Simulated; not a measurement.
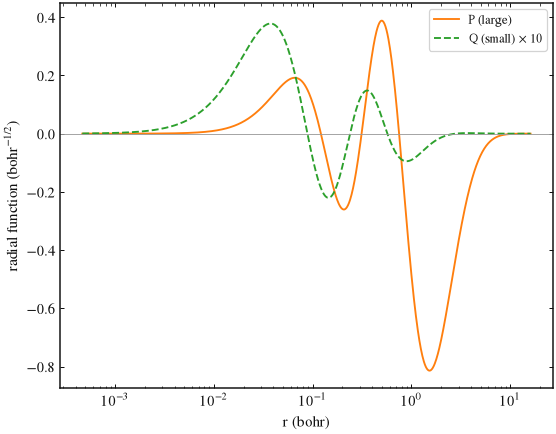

Fig. 1: The large and small radial components of the 6d3/2 spinor. The spinor has κ = 2: the large component has l = 2 and 3 radial nodes (r = 0.121, 0.313 and 0.750 bohr), the small one has l = 1. The small component carries 0.018 % of the norm; ⟨r⟩ = 1.91 bohr and the eigenvalue is −9.21 eV.

Atomic calculation, with input and output: Hs

System: a free Hs atom in the configuration [Rn] 5f14 6d5 7s2 7p1 (open shells shared over both j by 2j + 1).
Method: Dirac Kohn-Sham, PBEsol, spin-unpolarised, spherical densities, finite nucleus (the in-house radial solver).

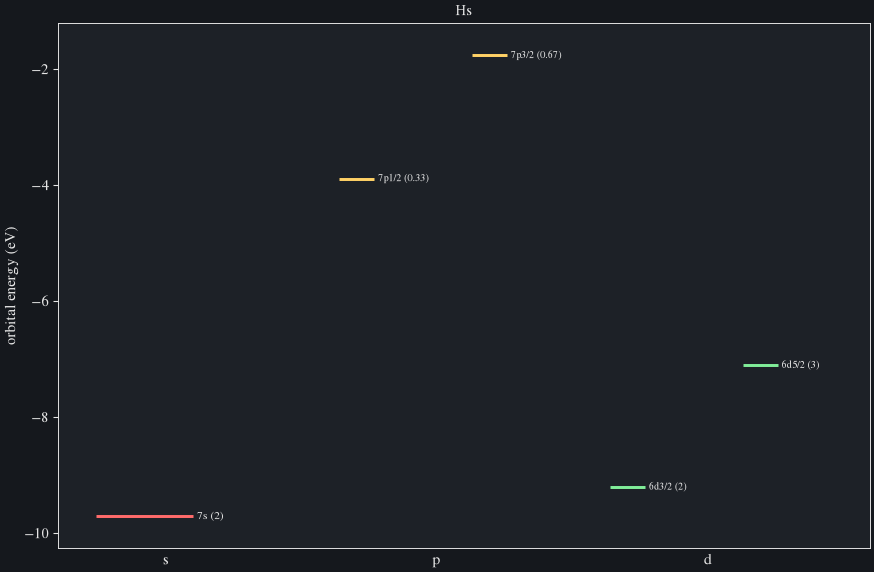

Fig. 2: The outer levels are drawn by angular momentum (occupations in brackets, the lower j at the left of each column). The highest occupied level is 7p3/2 at −1.77 eV. From the top down the occupied levels run 7p3/2 (−1.77 eV), 7p1/2 (−3.90 eV), 6d5/2 (−7.12 eV), 6d3/2 (−9.21 eV), 7s (−9.72 eV). Spin-orbit splittings: 7p 2.12 eV, 6d 2.10 eV.

These pictures come from the run below.

## Input
```
Z 108
configuration [Rn] 5f14 6d5 7s2 7p1
relativity Dirac
functional pbe_sol,pbe_sol
spin unpolarised
j_filling average
nucleus finite rms 5.9666 fm
c 137.035999084
```

Energies in input and log are in hartree, lengths in bohr (the nuclear radius in fm).

## Output
```
1s1/2   1   2.0000       -6373.20452759
2s1/2   1   2.0000       -1272.10160246
2p1/2   1   2.0000       -1237.34496031
2p3/2   1   4.0000        -912.94707223
3s1/2   1   2.0000        -337.13273981
3p1/2   1   2.0000        -320.31064232
3p3/2   1   4.0000        -242.54853948
3d3/2   1   4.0000        -216.10767640
3d5/2   1   6.0000        -202.20878838
4s1/2   1   2.0000         -94.11272542
4p1/2   1   2.0000         -85.99166166
4p3/2   1   4.0000         -64.16907122
4d3/2   1   4.0000         -51.46192693
4d5/2   1   6.0000         -47.80223125
4f5/2   1   6.0000         -31.08138294
4f7/2   1   8.0000         -30.02172554
5s1/2   1   2.0000         -23.40282532
5p1/2   1   2.0000         -19.85639811
5p3/2   1   4.0000         -13.79692584
5d3/2   1   4.0000          -8.62069939
5d5/2   1   6.0000          -7.74639566
5f5/2   1   6.0000          -1.77933765
5f7/2   1   8.0000          -1.61412558
6s1/2   1   2.0000          -3.94823363
6p1/2   1   2.0000          -2.75393805
6p3/2   1   4.0000          -1.62650848
6d3/2   1   2.0000          -0.33860903
6d5/2   1   3.0000          -0.26149556
7s1/2   1   2.0000          -0.35708639
7p1/2   1   0.3333          -0.14324460
7p3/2   1   0.6667          -0.06519592
Etot -42851.332642789246
Ekin 58821.27241331841
Encl -116500.62869432665
Eh 15470.784449430324
Exc -642.7608112113371
err 6.189535387462205e-10
it 15
```

## Slater integrals of the outer shells (hartree)

```
       integral   value
F0(7p3/2,7p3/2)  0.1926
F2(7p3/2,7p3/2)  0.1006
F0(7p3/2,7p1/2)  0.2188
F2(7p3/2,7p1/2)  0.1077
G0(7p3/2,7p1/2)  0.1835
G2(7p3/2,7p1/2)  0.0988
F0(7p3/2,6d5/2)  0.2420
F2(7p3/2,6d5/2)  0.0765
```

## Summary

| quantity | value |
| --- | --- |
| outcome | converged |
| total energy | −42851.3326 hartree |
| kinetic energy | 58821.2724 hartree |
| electron–nucleus energy | −116500.6287 hartree |
| Hartree energy | 15470.7844 hartree |
| exchange–correlation energy | −642.760811 hartree |
| radius at density 0.001 e/bohr³ | 4.88 bohr |
| SCF iterations | 15 |
| hardware | 1 CPU thread, shared host |

Timing: the run behind this needed 0.23 s on one thread (processor not recorded).
